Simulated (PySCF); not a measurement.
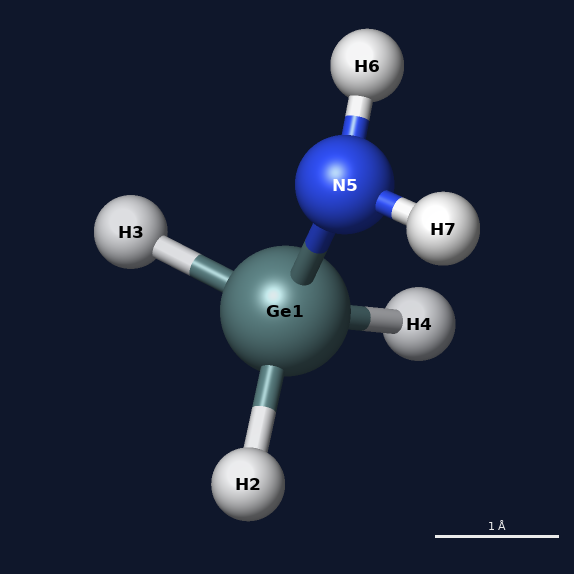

Atoms carry their numbers in the input. The computed structure is the end point of a PBE0-D4/def2-TZVP optimisation. No frequency run is at hand to confirm it as a minimum.

How are the neighbours of atom 5 arranged?

N5 has 3 neighbours (Ge1 at 1.84, H6 at 1.01, H7 at 1.01 Å); the arrangement is trigonal pyramidal.

Describe the coordination of atom 1.

Ge1 has 4 neighbours (H2 at 1.54, H3 at 1.54, H4 at 1.55, N5 at 1.84 Å); the arrangement is tetrahedral.

Cost: the PBE0-D4/def2-TZVP relaxation behind this (7 atoms in its input) took 11 s on 4 threads of Arm Neoverse V2. The host was shared with other jobs.
